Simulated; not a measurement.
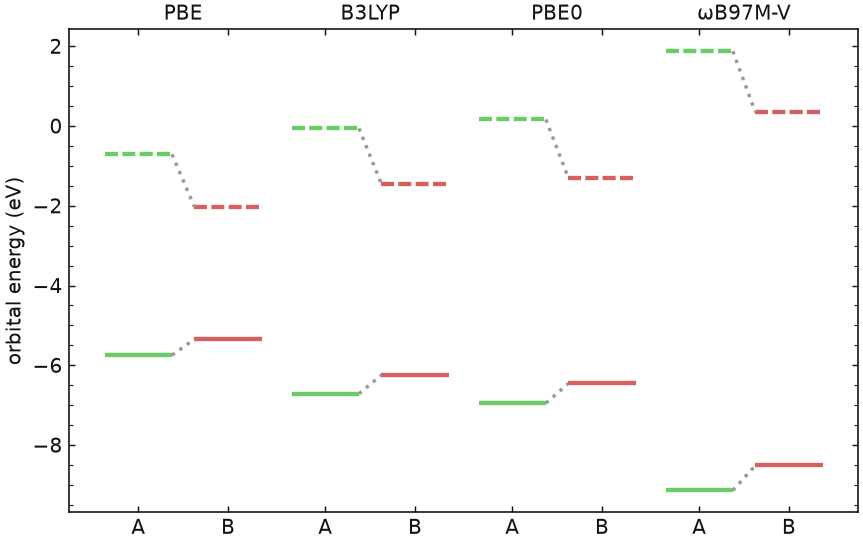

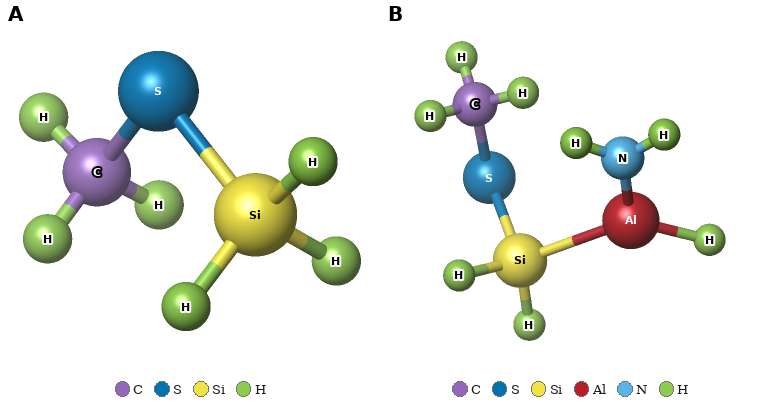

One change: A, CH₆SSi (SMILES CS[SiH3]), becomes B, CH₈AlNSSi (SMILES CS[SiH2][AlH][NH2]). H on Si is replaced by AlNH₃ (bound through Al). HOMO (solid) and LUMO (dashed) computed in def2-TZVPP at PBE0-D4/def2-TZVP geometries, both minima by their frequencies, gas phase. Empty levels above zero depend strongly on the basis.

Q: What does the change do to HOMO and LUMO?

A: PBE: the HOMO rises by 0.40 eV, the LUMO falls by 1.32 eV, and the separation goes from 5.04 to 3.31 eV. B3LYP: the HOMO rises by 0.47 eV, the LUMO falls by 1.39 eV, and the separation goes from 6.66 to 4.79 eV. PBE0: the HOMO rises by 0.49 eV, the LUMO falls by 1.46 eV, and the separation goes from 7.11 to 5.16 eV. ωB97M-V: the HOMO rises by 0.63 eV, the LUMO falls by 1.53 eV, and the separation goes from 11.01 to 8.86 eV.

Q: Do the functionals agree on the effect?

A: They agree on the direction for both levels; the HOMO shift lies between 0.40 and 0.63 eV and the LUMO shift between −1.53 and −1.32 eV, while the separations themselves differ by up to 6.0 eV between functionals.

Caveats: one conformer of each flexible molecule.
